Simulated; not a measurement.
# Density of states of glassy 48SiO₂-36B₂O₃-8MgO-8CaO (mol %)

Glassy 48SiO₂-36B₂O₃-8MgO-8CaO (mol %). The cell has 89 atoms. It was melted and quenched with a classical force field, then relaxed with the functional used here. An RPBE calculation by the program (a plane-wave cutoff of 420 eV and the Γ point alone). The curves show what each element contributes.

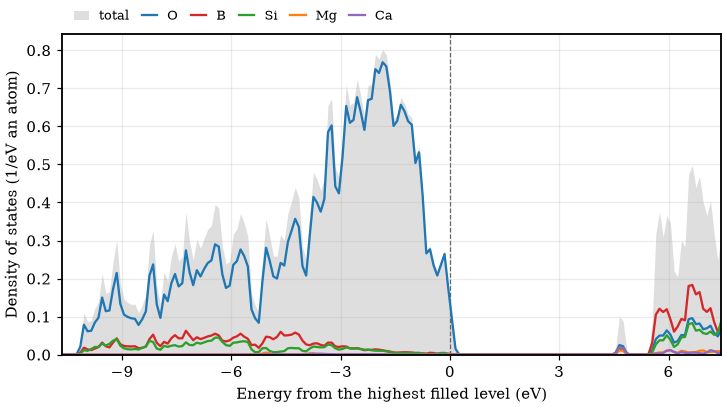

Filled and empty levels are 4.7 eV apart. Only the Γ point was run; other k-points may narrow this a little. The uppermost 1.5 eV of filled states are almost all O p. The coloured curves come from projections on atomic orbitals, which miss part of the empty states. The lone peak at 4.7 eV is a single level: the Γ point catches only the bottom of that band, and more k-points would fill the empty stretch above it. Gaps from RPBE are as a rule too small. This cell is one sample of the disorder; single levels at the edges of the gap, and with them its width, differ from sample to sample.

Cost of the run (SCF and DOS, RPBE, Ca2Mg2Si12B18O55, 89 atoms, k-mesh 1×1×1, cutoff 420 eV): 29 s of wall time on 4 threads of Arm Neoverse N1, shared host.
